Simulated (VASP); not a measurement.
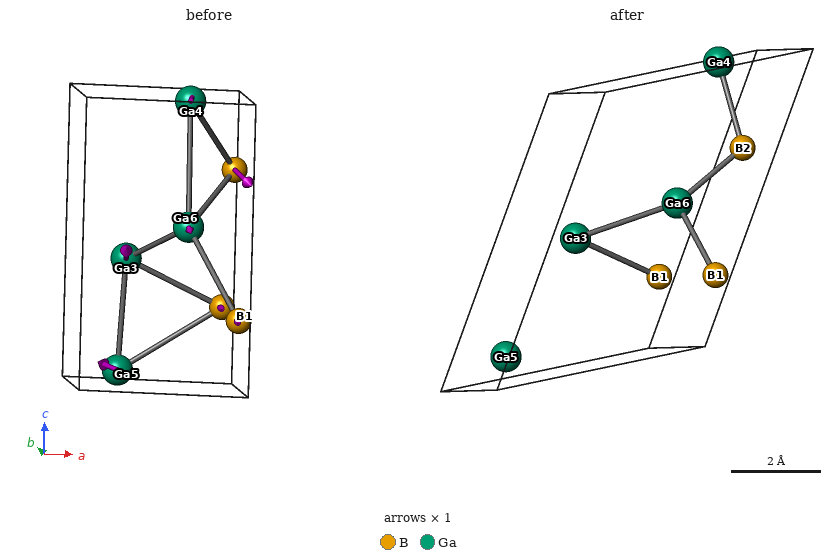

The structure of a crystal of Ga2B (a generated structure, set up in P1) before (left) and after (right) a relaxation, at one scale. The purple arrows give the displacements (the part carried along by the change of the cell is left out), at their true length.

Style: ball-and-stick. Shown: the cell of the calculation, from a free direction.

The run lets cell and atoms move.

Level of theory: Kohn-Sham DFT of a periodic cell, PBEsol, VASP PAW PBE potentials, recommended (VASP 6.6.1).

The input:
```
PREC = Accurate ; ENCUT = 600
EDIFF = 1E-6 ; ISMEAR = -1
SIGMA = 0.0302 ; LREAL = False
LASPH = True ; NELM = 100
ALGO = Fast ; ISIF = 3
LWAVE = False ; LCHARG = False
GGA = PS ; IBRION = 2
NSW = 60 ; EDIFFG = -0.03
```

Launched with:
```bash
cat potpaw_PBE.64/B/POTCAR potpaw_PBE.64/Ga_d/POTCAR > POTCAR
mpirun -np 1 vasp_std > vasp.out
```

Describe what moved and what it gained.

Answer. The relaxation stopped without meeting its thresholds, so the last structure isn't shown to be converged. After 59 geometry steps the energy has fallen by 842 meV per atom. Largest force component: 3.5 eV/Å at the start, 0.026 eV/Å at the end. The pressure goes from −2.25 to 0.14 GPa. The atom that moves furthest relative to the cell is Ga4 (1.06 Å along [1 3 0]). By element the largest moves are Ga 1.06 Å, B 0.97 Å. Cell: a 4.182 → 5.349 Å (+27.9 %), b 4.078 → 3.825 Å (−6.2 %), c 6.696 → 7.277 Å (+8.7 %), α 92.3° → 105.2°, β 88.4° → 57.7°, γ 118.6° → 134.7°. Volume −12.3 %. Near-neighbour distances that change, for instance: Ga3–Ga6 4.682 → 2.794 Å, Ga4–Ga5 4.325 → 2.723 Å, B2–Ga6 2.724 → 4.205 Å, Ga5–Ga6 4.115 → 2.757 Å. Among the angles between lasting bonds that change: Ga3–Ga6–Ga3 115.1° → 166.3°, B1–Ga3–Ga6 87.2° → 136.5°, B2–Ga6–Ga3 80.2° → 128.6°. The space group stays P1 (No. 1). The volume changes by over a tenth within one run on a fixed set of plane waves, so the end point should be relaxed again from the new cell.

Time and hardware: the PBEsol cell relaxation behind this (6 atoms in its input) lasted 54 min of wall time on one MPI rank of Intel Xeon 6975P-C (Granite Rapids). The host was shared with other jobs.
